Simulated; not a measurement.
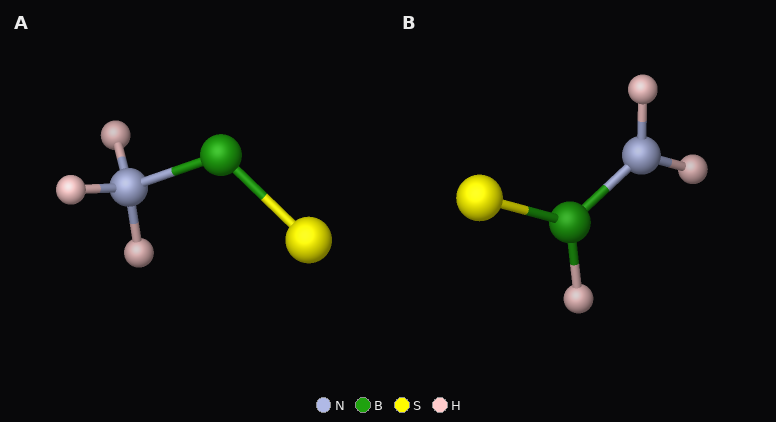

2 stationary structures of one formula. The species has charge −1 and is a spin singlet. Geometries: PBE0-D4/def2-TZVPD. Electronic energies: RHF-CCSD(T) (frozen core)/def2-TZVPPD, without zero-point energy. No frequency run is at hand to confirm each as a minimum.

**Which is lowest in energy, and by how much?**

B is lowest (Cs); A lies 3.258 eV above it (Cs).

Give E(B) − E(A) in eV at these levels too: r2SCAN-D4/def2-TZVPPD; PBE0-D4/def2-TZVPPD; PBE-D4/def2-TZVPPD; PBE0-D4/def2-TZVPD; ωB97M-V/def2-TZVPPD; RHF-CCSD(T) (frozen core)/def2-TZVPPD; B3LYP-D4/def2-TZVPPD.

```json
{"level": "r2SCAN-D4/def2-TZVPPD", "E(B) − E(A) (eV)": "−3.365"}
{"level": "PBE0-D4/def2-TZVPPD", "E(B) − E(A) (eV)": "−3.351"}
{"level": "PBE-D4/def2-TZVPPD", "E(B) − E(A) (eV)": "−3.120"}
{"level": "PBE0-D4/def2-TZVPD", "E(B) − E(A) (eV)": "−3.366"}
{"level": "ωB97M-V/def2-TZVPPD", "E(B) − E(A) (eV)": "−3.422"}
{"level": "RHF-CCSD(T) (frozen core)/def2-TZVPPD", "E(B) − E(A) (eV)": "−3.258"}
{"level": "B3LYP-D4/def2-TZVPPD", "E(B) − E(A) (eV)": "−3.343"}
```

Cost: 14 timed runs behind this (inputs of 6 atoms) took 1.6 to 31 s of wall time each (median 3.6 s), on 2 threads of Arm Neoverse V2. The hosts were shared with other jobs. The program was a development build.
